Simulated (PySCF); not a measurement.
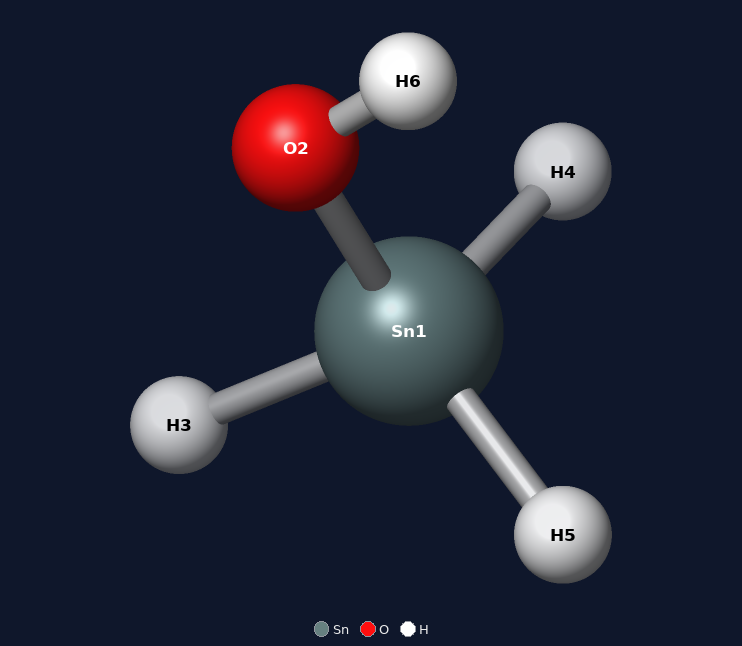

Atoms carry their numbers in the input. The geometry was computed by an optimisation with PBE0-D4/def2-TZVP. No frequency run is at hand to confirm it as a minimum.

What are the angles O2–Sn1–H3, O2–Sn1–H4, H3–Sn1–H4, H4–Sn1–H5, Sn1–O2–H6?

```csv
angle,degrees
O2–Sn1–H3,103.1
O2–Sn1–H4,108.5
H3–Sn1–H4,112.8
H4–Sn1–H5,110.8
Sn1–O2–H6,113.2
```

Time and hardware: the PBE0-D4/def2-TZVP relaxation behind this (6 atoms in its input) needed 72 s of wall time on 4 threads of Intel Xeon at 2.5 GHz. The host was shared with other jobs, which can slow a run.
